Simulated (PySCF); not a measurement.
**C5H7ClN2Si: density, localisation and related maps**

The calculation's input:

```
{"job": {"kind": "nmr", "xc": "PBE0", "basis": "pcSseg-1"}, "charge": 0, "multiplicity": 1}
C     -2.581693     1.021992     0.631466
C     -1.526276     0.746224    -0.113543
C     -1.175957    -0.613344    -0.606774
Si     0.261887    -1.385562     0.386121
Cl     0.684782    -3.239313    -0.274967
N      1.635690    -0.470084    -0.092018
C      2.428509     0.331759     0.458428
C      3.456189     0.973782    -0.288321
N      4.289973     1.505517    -0.866438
H     -2.795153     2.019321     0.975069
H     -3.284026     0.256831     0.920126
H     -0.833555     1.531521    -0.388801
H     -2.042232    -1.270720    -0.529767
H     -0.888856    -0.560310    -1.658208
H     -0.049414    -1.445351     1.813809
H      2.412532     0.606681     1.521463
```

Run with:

```sh
OMP_NUM_THREADS=1 python probes_run.py task.json out
```

Geometry: GFN2-xTB.

All numbers below come from PBE0/pcSseg-1, SCF density, gas phase, non-relativistic in PySCF.

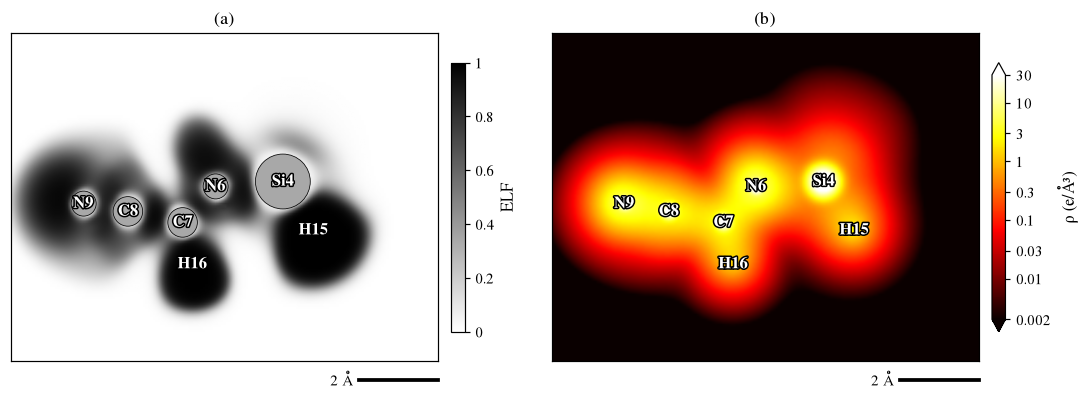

Figure 1. (a) electron localisation function; (b) total electron density on the plane of atoms N6, Si4 and H15. Grey discs cover the atomic cores in the ELF map.

Q: Read the bonding off the picture.

A: Atoms in the plane: Si, N, C and H. C–N (1.15 Å): ρ at the midpoint is about 3.6 e/Å³; the ELF peaks at about 0.85 between the atoms; a multiple bond. Si–N (1.72 Å): ρ is about 1.1 e/Å³ halfway; the ELF peaks at about 0.90 between the atoms, as expected for a polar covalent bond. C–H (1.10 Å): ρ is about 2 e/Å³ halfway; the ELF climbs to about 1 towards the hydrogen, as it does in any bond to H (a covalent bond by its length). C–N (1.25 Å): ρ at the midpoint is about 2.8 e/Å³; the ELF peaks at about 0.90 between the atoms (a short, multiple covalent bond). The ELF also peaks beside N9 and N6, away from the bonds: lone-pair regions.

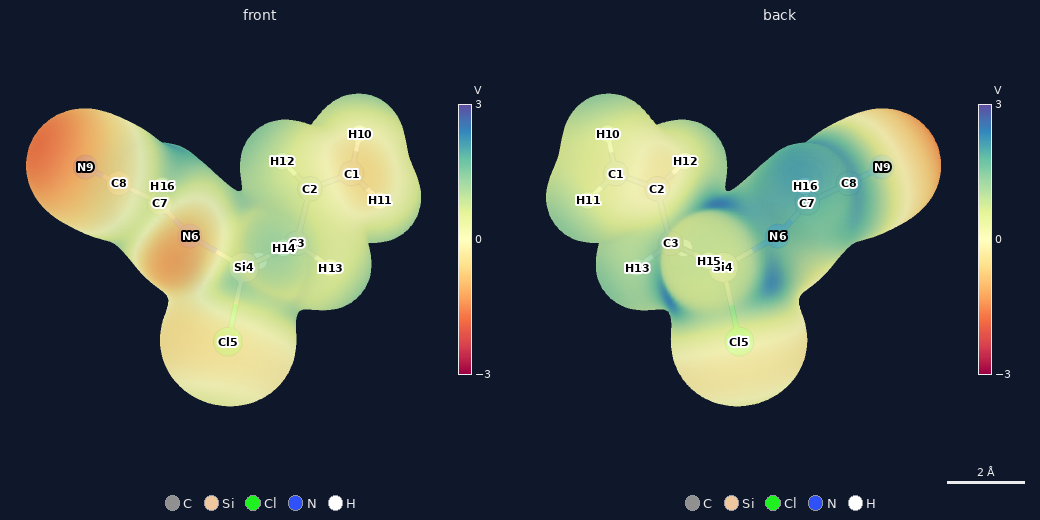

Figure 2. The molecular electrostatic potential painted on the density surface at 0.004 e/bohr³, seen from the front and from behind; the colour scale runs from red (negative) to blue (positive).

Q: Which sites attract a positive test charge, and which a negative one?

A: A positive charge is drawn to the negative regions and a negative charge to the positive ones. The most negative region (about −1.7 V) lies over N9, the most positive (about +2.3 V) over Si4. Cl5 shows a σ-hole: about +0.4 V at the tip opposite its bond, against about −0.2 V on its flanks. N9 is a likely acceptor of a hydrogen bond.

Q: How polar is the molecule by this calculation?

A: Its dipole moment is 3.82 D.

Timing: the PBE0/pcSseg-1 NMR shielding run behind this (16 atoms in its input) needed 81 s of wall time on one thread of Intel Xeon at 2.7 GHz, with a peak memory of 0.9 GiB. The host was shared with other jobs.
